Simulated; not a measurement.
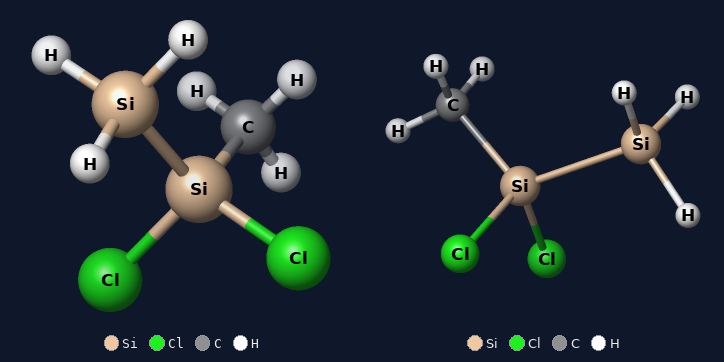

The same structure drawn twice, from different directions.

Computed geometry: PBE0-D4/def2-TZVP optimisation.

What is the molecular formula?

CH₆Cl₂Si₂, 11 atoms: 1 carbon, 6 hydrogen, 2 chlorine and 2 silicon.

Count the bonded pairs by element.

3 C–H, 3 Si–H, 2 Cl–Si, 1 Si–Si, 1 C–Si. Sticks follow a distance rule.

Give the symmetry (Schoenflies symbol).

Cs.

How many sets of symmetry-equivalent atoms are there?

8: 1 Si, 1 Si, 2 Cl, 1 C, 2 H, 1 H, 2 H, 1 H.

More results for the same structure follow; atom numbers are the same in all pictures, views and colours differ.

**Shape**

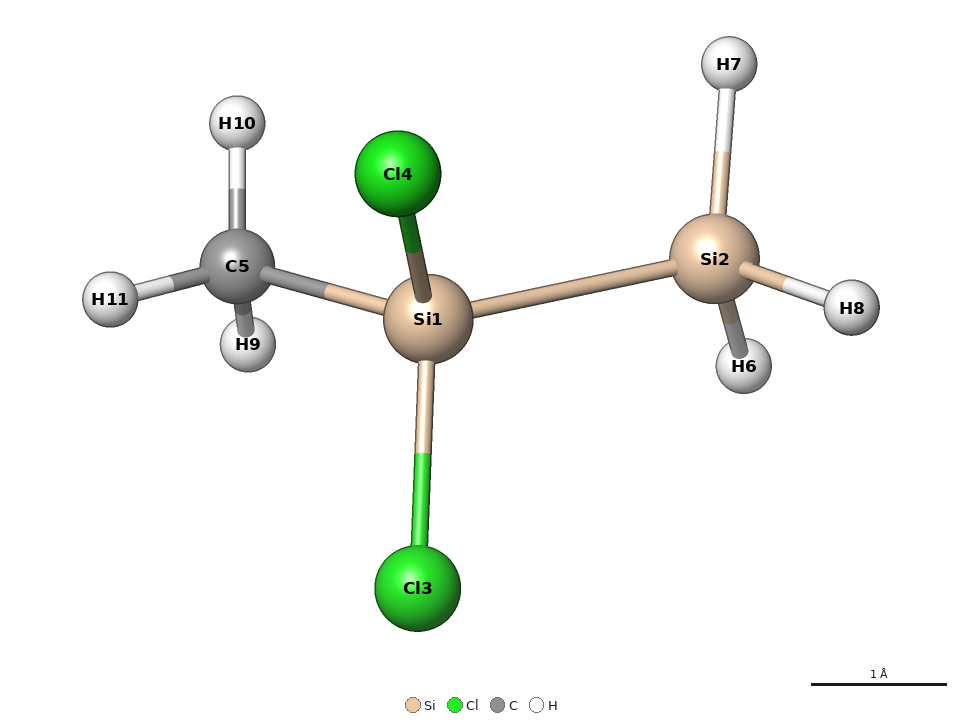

List the bonds and their lengths.

| bond | length (Å) |
| --- | --- |
| Si1–Si2 | 2.337 |
| Si1–Cl3 | 2.061 |
| Si1–Cl4 | 2.061 |
| Si1–C5 | 1.854 |
| Si2–H6 | 1.487 |
| Si2–H7 | 1.487 |
| Si2–H8 | 1.485 |
| C5–H9 | 1.092 |
| C5–H10 | 1.092 |
| C5–H11 | 1.092 |

**Dipole moment**

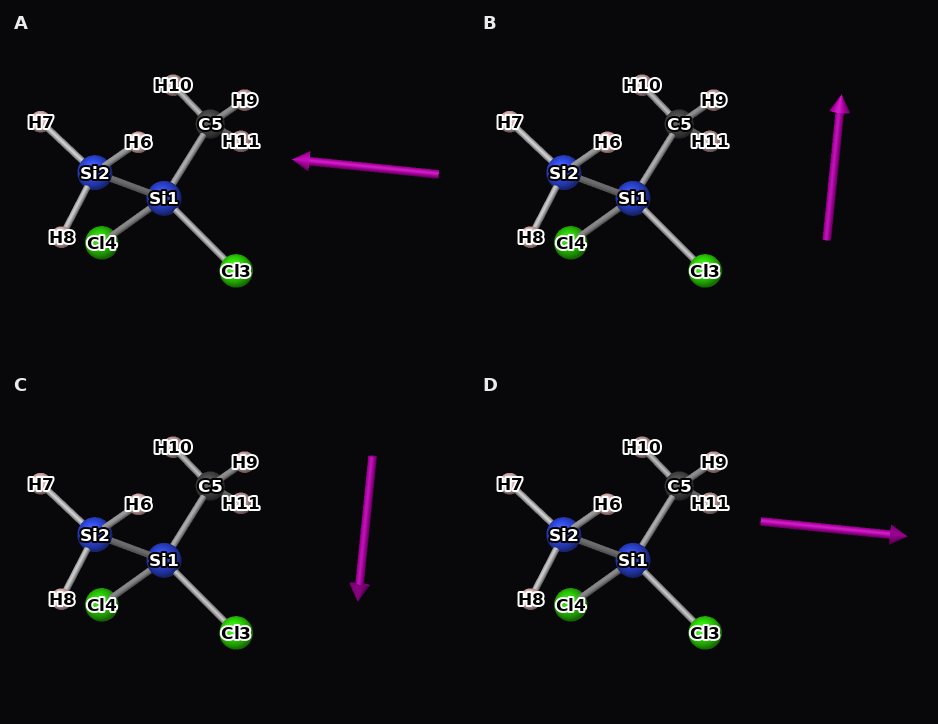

The same molecule four times, each with an arrow. Method: RKS PBE0-D4/def2-TZVP.

Which arrow points along the dipole moment, from the negative to the positive end?

B. The dipole moment is 1.98 D; it points from the side of Cl3, Cl4 to the side of H9, H10 (the outermost atoms at the two ends).

**Thermal motion**

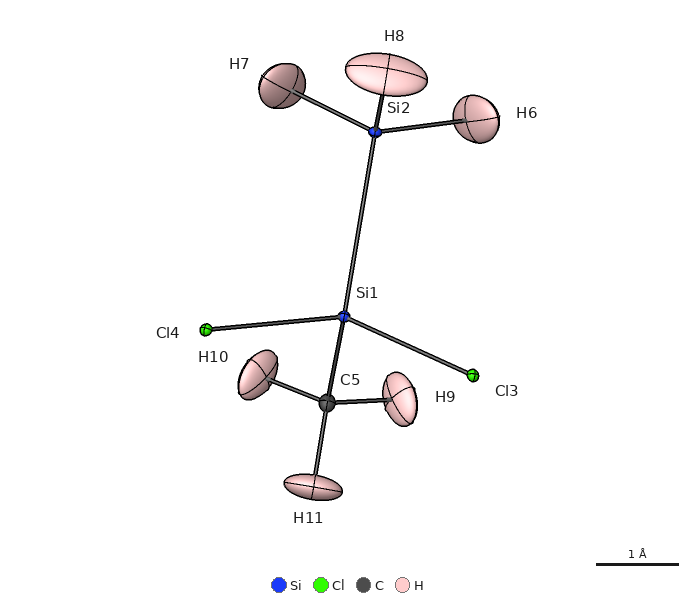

Displacement ellipsoids at the 50 % level, from the internal vibrations of the free molecule (harmonic, no overall translation or rotation; no half-axis is drawn under 0.075 Å). Vibrations computed with RKS PBE0-D4/def2-TZVP. Temperature: 100 K.

List U_eq and the three principal root-mean-square amplitudes for each kind of atom.

```
    atom  U_eq (Å²)   rms amplitudes (Å)
     Si1     0.0015  0.034, 0.040, 0.041
     Si2     0.0021  0.035, 0.047, 0.053
Cl3, Cl4     0.0017  0.029, 0.038, 0.051
      C5     0.0042  0.051, 0.064, 0.078
  H6, H7     0.0496  0.097, 0.195, 0.318
      H8     0.0516  0.091, 0.196, 0.329
 H9, H10     0.0309  0.091, 0.166, 0.239
     H11     0.0307  0.099, 0.165, 0.234
```

**Charges**

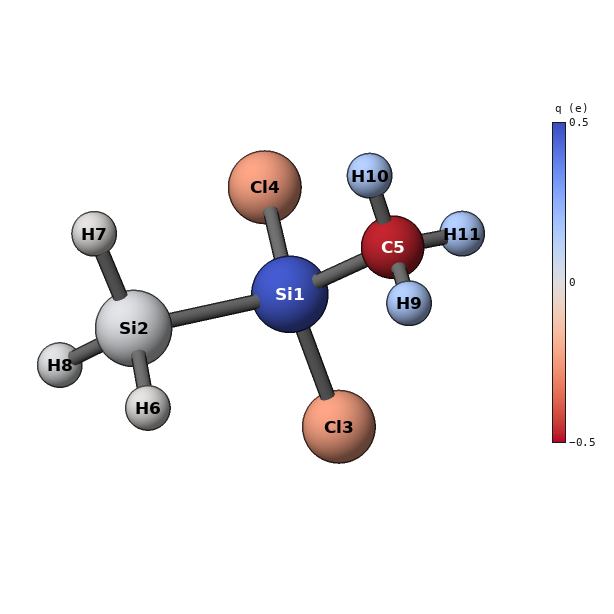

Atoms are coloured by their Mulliken charges. Method: RKS PBE0-D4/def2-TZVP.

Give the Mulliken charges atom by atom.

```csv
atom,value (e)
Si1,0.47
Si2,0.01
Cl3,−0.23
Cl4,−0.23
C5,−0.47
H6,0.00
H7,0.00
H8,0.01
H9,0.15
H10,0.15
H11,0.16
```

Mulliken values depend strongly on the basis set and can even reverse the polarity of a bond.

Wall-clock times with 11 atoms in the input: PBE0-D4/def2-TZVP relaxation, 18 s; PBE0-D4/def2-TZVP vibrational analysis, 84 s. They ran on one NVIDIA H100 GPU, with 4 threads of AMD EPYC 7R13. Launch command: `dft run in.yaml --threads 4 --pin off --events-out ev --progress --plain --max-ram 46080MiB --backend cuda --devices 0, --max-vram 37GiB`. Each time covers all that its run computed. The hosts and some GPUs were shared, and the program was a development build.
